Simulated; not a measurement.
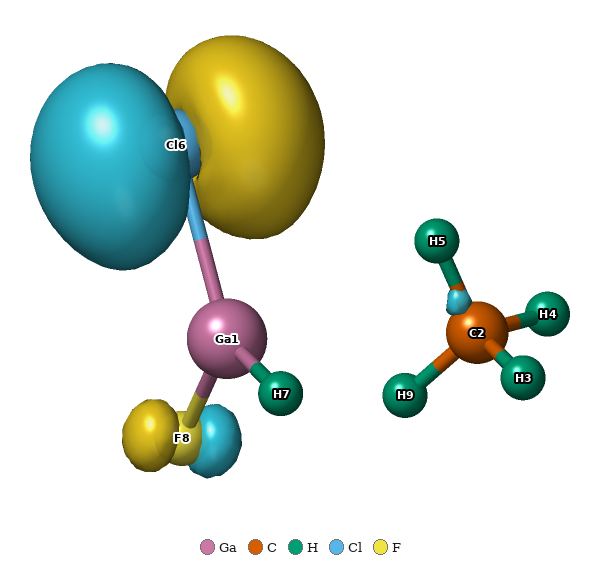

*ClFGaH···CH₄. The HOMO−1 at ±0.15 Å⁻³ᐟ² (yellow and cyan are the two phases), seen at a tilt.*

Computed with an electronic-structure code, RKS PBE-D4/def2-SVP.

```xyz
9

Ga   -0.1574   -0.4448   -0.3700
C     0.0253   -0.2493    2.5302
H    -0.9600    0.2374    2.6524
H     0.4895   -0.4103    3.5220
H     0.7075    0.4057    1.9487
Cl    1.7578    0.4083   -0.8762
H    -1.5080    0.3276   -0.3503
F    -0.1151   -2.2062   -0.1879
H    -0.0917   -1.2427    2.0506
```

What is the character of this orbital?

By Hirshfeld shares it lies mainly on Cl6 (about 85 %) and Ga1 (about 5 %); largely a lone pair of Cl6. Its energy is −7.77 eV.

The PBE-D4/def2-SVP relaxation behind this took 47 s of wall time on 2 threads of Intel Xeon Platinum 8259CL (Skylake/Cascade Lake). Shared host; development build.
